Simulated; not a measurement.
# Density of states of glassy 88B₂O₃-12MgO (mol %)

Glassy 88B₂O₃-12MgO (mol %). The cell has 116 atoms. It was melted and quenched with a classical force field, then relaxed with the functional used here. A PBE calculation by the program (a plane-wave cutoff of 420 eV and the Γ point alone). The curves show what each element contributes.

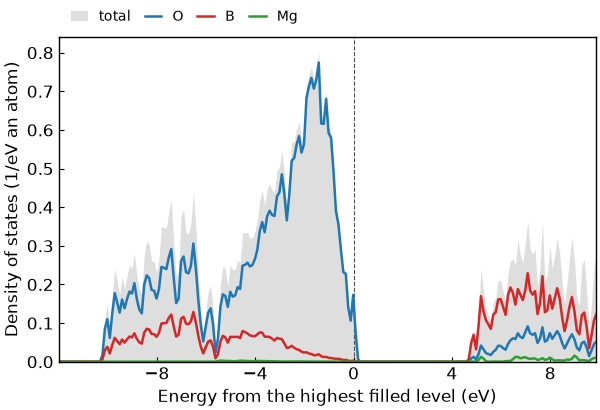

The gap between the highest filled and the lowest empty level is 4.9 eV. Only the Γ point was run; other k-points may narrow this a little. The uppermost 1.5 eV of filled states are almost all O p. In the first eV above the gap, B p has the largest share (about 70 %). Above the gap the curves fall short of the total, since atomic orbitals describe the empty states only in part. PBE as a rule gives too small a gap. Another cell of the same composition would give somewhat different levels, above all at the edges of the gap, where single levels can stand apart from the rest.

Cost of the run (SCF and DOS, PBE, Mg3B44O69, 116 atoms, k-mesh 1×1×1, cutoff 420 eV): 15 s of wall time on 4 threads of Intel Xeon Platinum 8375C at 2.90GHz (Ice Lake), shared host.
